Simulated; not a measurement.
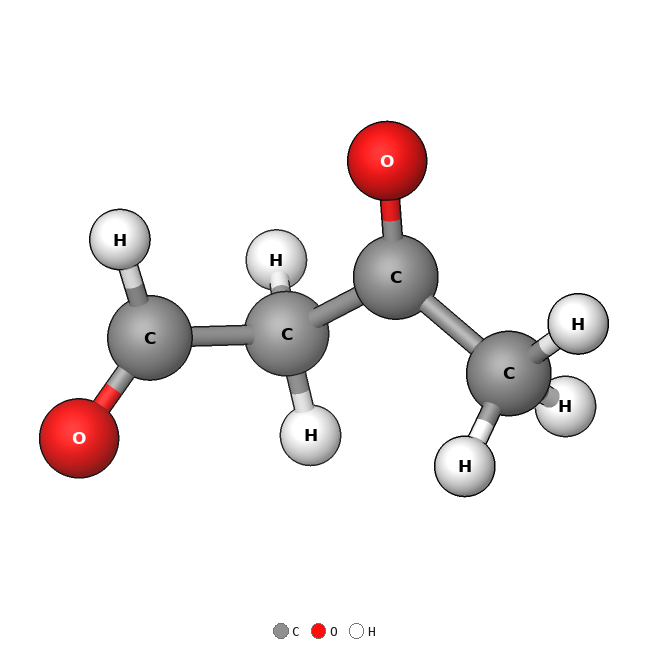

The picture shows the input geometry.

The calculation was set up as follows.

```yaml
crystal:
  periodic: [false, false, false]
  atoms:
    - {symbol: C, position_ang: [-0.931288, -1.340602, 0.591078]}
    - {symbol: C, position_ang: [-0.391885, 0.054418, 0.688433]}
    - {symbol: O, position_ang: [-0.945525, 0.934442, 1.296875]}
    - {symbol: C, position_ang: [0.897582, 0.340808, -0.065001]}
    - {symbol: C, position_ang: [0.624787, 1.339243, -1.164823]}
    - {symbol: O, position_ang: [0.928707, 1.167040, -2.310514]}
    - {symbol: H, position_ang: [-0.205430, -2.048566, 1.002233]}
    - {symbol: H, position_ang: [-1.070269, -1.610271, -0.460462]}
    - {symbol: H, position_ang: [-1.874505, -1.420142, 1.127879]}
    - {symbol: H, position_ang: [1.363178, -0.548976, -0.487379]}
    - {symbol: H, position_ang: [1.579689, 0.820174, 0.645749]}
    - {symbol: H, position_ang: [0.101960, 2.257133, -0.830168]}
basis:
  gaussian: {orbitals: def2-SVP}
hamiltonian: {xc: {name: BLYP}, dispersion: d3bjatm}
md: {timestep: 2 fs, n_steps: 50, ensemble: nve, temperature: 1000, initial_velocities: maxwell_boltzmann, seed: 436}
```

Command:

```sh
dft run in.yaml --threads 4 --pin off --events-out ev --progress --plain --max-ram 10444MiB
```

Output (its end):

```
mean field -8329.85640319 eV, -306.1165766377 hartree, gradient 2.5e-5 eV, S^2 0.000000; 1 other end points of the search recorded, 0 dependent functions left out
the calculation of the forces begins
reference -8329.85669633 eV, -306.1165874106 hartree; 23, 23 occupied and 91, 91 virtual orbitals, 1266 factors
md step    50: t =   100.00 fs  T =   577.5 K  F+E_penalty+E_count = -8330.33751050 eV  E_kin = 0.746440 eV  conserved = -8329.59107054 eV  (31 SCF iters, 5 dispersion substeps)
Total energy: -8330.33780364 eV, -306.1342677780 hartree
Atom 0 at    -1.036083    -1.313365     0.576704 Å, force     2.617456     0.382441    -0.418514 eV/Å
Atom 1 at    -0.452238     0.076357     0.786032 Å, force    -0.876575     1.664658     0.332243 eV/Å
Atom 2 at    -0.951100     0.854704     1.622042 Å, force     0.966855    -1.080428    -1.227009 eV/Å
Atom 3 at     0.763569     0.509423    -0.128355 Å, force    -0.492573     0.077975     1.995046 eV/Å
Atom 4 at     0.436492     1.085737    -1.471267 Å, force     2.831117     1.362853    -4.410376 eV/Å
Atom 5 at     1.367039     1.282358    -2.372476 Å, force    -3.860365    -0.894800     3.661517 eV/Å
Atom 6 at    -1.016929    -1.664433    -0.456000 Å, force    -0.422407     0.121134    -0.665929 eV/Å
Atom 7 at    -1.942109    -1.381289     1.092311 Å, force    -2.080425    -0.282385     0.823069 eV/Å
Atom 8 at    -0.309167    -2.001922     1.039046 Å, force     0.164286    -0.301567     0.403123 eV/Å
Atom 9 at     1.420495    -0.365370    -0.185571 Å, force     0.469153    -0.214875    -0.484718 eV/Å
Atom 10 at     1.335320     1.292227     0.466509 Å, force    -0.411125    -0.383511    -0.478736 eV/Å
Atom 11 at    -0.653355     1.430978    -1.721339 Å, force     1.094605    -0.451495     0.470284 eV/Å
Dipole moment:    -0.093768    -0.494708     0.108626 e Å
```

The calculation finished and met its thresholds.

Timing: a run of the calculation behind this (12 atoms in its input) took 28 s of wall time on 4 threads of Intel Xeon 6975P-C. The host was shared with other jobs. The program was a development build.
